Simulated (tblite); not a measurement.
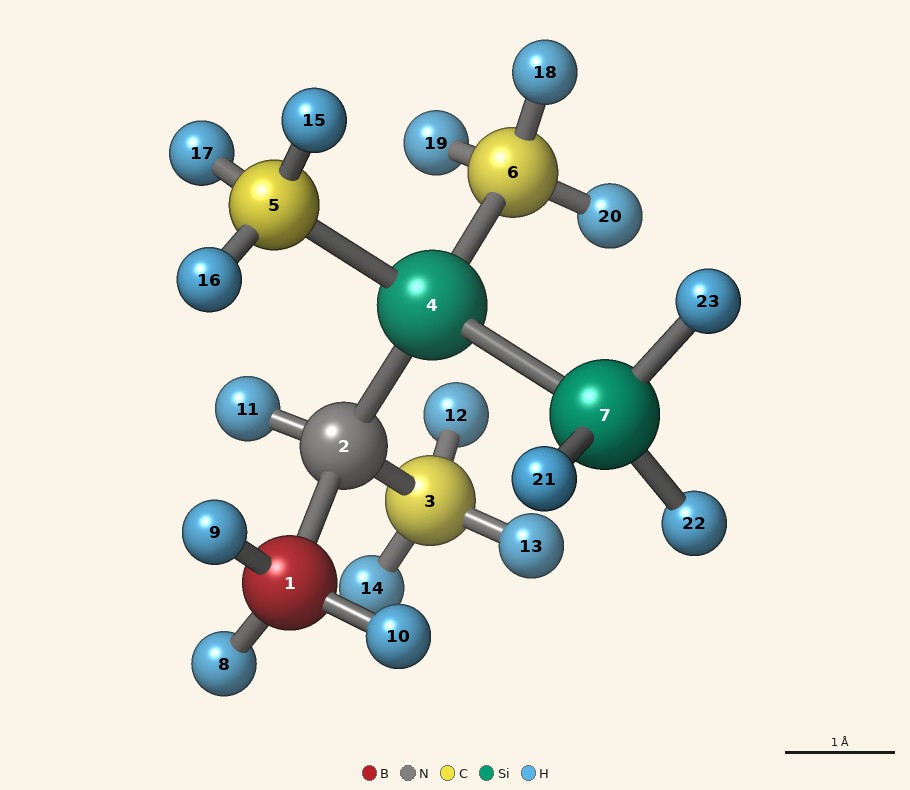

The atoms are numbered. Computed geometry: GFN2-xTB optimisation. A GFN2-xTB frequency run at this geometry shows a minimum.

Describe the coordination of atom 5.

Answer. C5 has 4 neighbours (Si4 at 1.91, H15 at 1.09, H16 at 1.09, H17 at 1.09 Å); the arrangement is tetrahedral.

What is the geometry at N2?

Answer. N2 has 4 neighbours (B1 at 1.65, C3 at 1.46, Si4 at 1.82, H11 at 1.02 Å); the arrangement is tetrahedral.

What is the geometry at B1?

Answer. B1 has 4 neighbours (N2 at 1.65, H8 at 1.19, H9 at 1.19, H10 at 1.20 Å); the arrangement is tetrahedral.

How are the neighbours of atom 6 arranged?

Answer. C6 has 4 neighbours (Si4 at 1.92, H18 at 1.09, H19 at 1.09, H20 at 1.09 Å); the arrangement is tetrahedral.

Which bond is the longest?

Answer. Si4–Si7, 2.325 Å.

What is the dihedral angle C3–N2–Si4–Si7?

Answer. 76° in size, that is gauche.

Timing: the GFN2-xTB harmonic vibrations run behind this (23 atoms in its input) took 0.94 s of wall time on one thread of Arm Neoverse V2, with a peak memory of 0.18 GiB. The host was shared with other jobs.
